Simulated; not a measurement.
ZnSe: phonon calculation

The run: phonon calculation of ZnSe (Pm-3m, 2 atoms in the cell). Method and program: DFT PBE, scalar-relativistic, plane waves, PAW.

The run did not end well. It belongs to a series of runs on one base structure; here: response run with phk16.

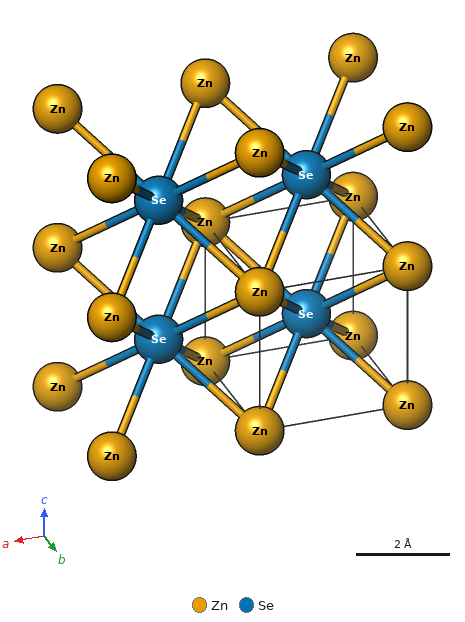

**Figure 1.** The structure (ball-and-stick view of the cell of the calculation, repeated 2 × 1 × 2, seen at an oblique angle).

Input file
```yaml
crystal:
  lattice:
    - [3.3872, 0.0, 0.0]
    - [0.0, 3.3872, 0.0]
    - [0.0, 0.0, 3.3872]
  atoms:
    - { symbol: Zn, position: [0.0, 0.0, 0.0] }
    - { symbol: Se, position: [0.5, 0.5, 0.5] }
basis:
  ecutwfc: 420
kpoints:
  mp_grid: { grid: [16, 16, 16] }
hamiltonian:
  xc: pbe
scf:
  occupations: { method: fermi_dirac, width: 0.15 }
output:
  eigenvalues: true
phonons:
  method: dfpt
```

Run on 1 thread of an Arm (aarch64) CPU, shared host.

Launched with:
```bash
dft run input.yaml --threads 1 --pin off --max-ram 1228MiB --backend cpu --events-out ev --progress --plain --runs-dir out
```

What the program printed
```
Engine: dft, aarch64-unknown-linux-gnu
Pseudopotentials: kind: paw
Pseudopotential: Zn, paw, valence charge 12, recommended cutoff 420 eV (normal), Zn.paw
Pseudopotential: Se, paw, valence charge 16, recommended cutoff 420 eV (normal), Se.paw
Functional definition: PBE
  parameter kappa = 0.804
  parameter beta = 0.06672455060314922
  exchange = pbe_x(kappa = kappa, mu = beta*pi^2/3)
  correlation = pbe_c(beta = beta)
Crystal: 2 atoms, lattice volume = 38.862 Å³
Basis set: ecut = 420 eV, 751 PW (Γ), exchange–correlation on 48×48×48 points (8 copies of the dense FFT grid, shifted against one another)
Bands: 18, of which v1, the nominal top of the filled ones, is band 14 counted from 1 (13 counted from 0)
Symmetry: 48 space group operations
k-points: 405 of 4096 (irreducible under 8 space group operations, time reversal used)
Non-local potential: Zn, projectors of the file, l = 0: 2, l = 1: 2, l = 2: 3, l = 3: 1
Non-local potential: Se, projectors of the file, l = 0: 2, l = 1: 2, l = 2: 3, l = 3: 1
PAW form: soft (Blöchl's): semilocal exchange-correlation on the pseudo side does not see the compensation charge
PAW one-centre angular grid: Zn, 590 points (default); XC on 64 Gauss nodes
PAW one-centre angular grid: Se, 590 points (default); XC on 64 Gauss nodes
Initial density: superposition of atomic densities (neutral atoms: chi_scale 0, normalization atom), corrected by the library's trained network
Initial wavefunctions: pseudopotential atomic-orbital guess
Functional: x = pbe(κ = 0.804, μ = 0.2195149727645171), c = pbe(β = 0.06672455060314922)
SCF iter   1: F=—  HF=-8787.887303 eV  |F-HF|=—  |Δ(HF+E_count)|=         —  Δρ=1.59e-3  dr2=8.06e-4  ethr=1.77e-3  ⟨swp⟩=5.1  Hψ=74207  notcnv=0  defer=57
automatic band count: the SCF goes on with 22 bands, as 18 were too few: they end inside the smearing window of the response
preconditioner: auto → none  [metal: Δε(μ)=0.011 eV  Ē_g=15.203 eV  σ=0.150 eV  W_gap=0.02  n_scr=6 (ndim 8)  ℏωp=25.3 eV  f_vac=0.000  D(μ)=1.37/eV (n_scr^D=6)  sad-step TF]
SCF iter   2: F=—  HF=-8787.887144 eV  |F-HF|=—  |Δ(HF+E_count)|=   1.59e-4  Δρ=1.28e-3  dr2=2.30e-4  ethr=2.88e-6  ⟨swp⟩=2.2  Hψ=16282  notcnv=0  defer=63
SCF iter   3: F=—  HF=-8787.887053 eV  |F-HF|=—  |Δ(HF+E_count)|=   9.09e-5  Δρ=6.30e-4  dr2=6.39e-5  ethr=8.21e-7  ⟨swp⟩=2.0  Hψ=10293  notcnv=0  defer=63
SCF iter   4: F=—  HF=-8787.887087 eV  |F-HF|=—  |Δ(HF+E_count)|=   3.34e-5  Δρ=8.57e-5  dr2=2.05e-6  ethr=2.28e-7  ⟨swp⟩=2.0  Hψ=11577  notcnv=0  defer=63
SCF iter   5: F=—  HF=-8787.887088 eV  |F-HF|=—  |Δ(HF+E_count)|=   1.73e-6  Δρ=4.07e-5  dr2=4.47e-7  ethr=7.33e-9  ⟨swp⟩=2.0  Hψ=13673  notcnv=0  defer=63
SCF iter   6: F=—  HF=-8787.887088 eV  |F-HF|=—  |Δ(HF+E_count)|=   1.21e-7  Δρ=1.79e-5  dr2=9.61e-8  ethr=1.60e-9  ⟨swp⟩=2.0  Hψ=10263  notcnv=0  defer=63
SCF iter   7: F=—  HF=-8787.887088 eV  |F-HF|=—  |Δ(HF+E_count)|=   3.56e-8  Δρ=6.77e-6  dr2=1.16e-8  ethr=3.43e-10  ⟨swp⟩=3.0  Hψ=15203  notcnv=0  defer=63
SCF iter   8: F=—  HF=-8787.887088 eV  |F-HF|=—  |Δ(HF+E_count)|=   4.66e-9  Δρ=2.05e-7  dr2=2.81e-11  ethr=4.16e-11  ⟨swp⟩=2.4  Hψ=11902  notcnv=0  defer=63
SCF iter   9: F=—  HF=-8787.887088 eV  |F-HF|=—  |Δ(HF+E_count)|=  3.64e-11  Δρ=5.82e-7  dr2=8.22e-11  ethr=1.00e-12  ⟨swp⟩=8.6  Hψ=42180  notcnv=0
SCF iter  10: F=-8787.887088 eV  HF=-8787.887088 eV  |F-HF|=0.00e0  |Δ(HF+E_count)|=  3.09e-11  Δρ=8.96e-9  dr2=1.98e-14  ethr=1.00e-12  ⟨swp⟩=4.4  Hψ=38250  notcnv=0
SCF 1 converged in 10 iterations: F = -8787.887088 eV  dr2 = 1.98e-14
  greatest PAW one-centre occupation: 1.000 electrons in one spin orbital (limit 2), on the Se atom at site 1 (counted from 0), in its partial waves of l = 2
```

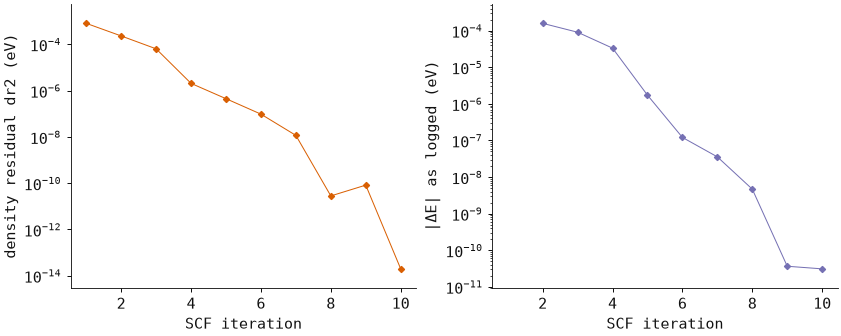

**Figure 2.** Convergence of the self-consistent field: density residual dr2 and size of the energy change against the SCF iteration. The run ended after 10 iterations.

```
DFPT response loops at Γ: preconditioner auto → Kerker (q_TF=auto, 2.583 Å⁻¹) (partly filled bands, converged f_vac=0.000); β = 1.00, the filter's whole step (`scf.mixing.beta` (0.50) is not read by the response loops under this deck's `scf.mixing.preconditioner`; to damp them name `kerker` or `kerker_dos`, under which they read `scf.mixing.beta`, and type it under 1.00, their step now; both keys bind the ground state too); Broyden in place of MSR1
the response loops of the zone centre start from zero, take more passes and end by a threshold: the memory limit or budget leaves too little room for the subspace of the ground state's own states beside the solves, or none could be made (phonons.method)
```

What the run reported

| quantity | value |
| --- | --- |
| outcome | stopped at the time limit |
| space group (tolerance 0.01 Å) | Pm-3m (221) |
| wall time | 3.4 min |
| peak memory | 0.85 GiB |

Diagnosis

The run was cut off by its time limit, so the output is incomplete. Results for this metal are sensitive to the k-point mesh.
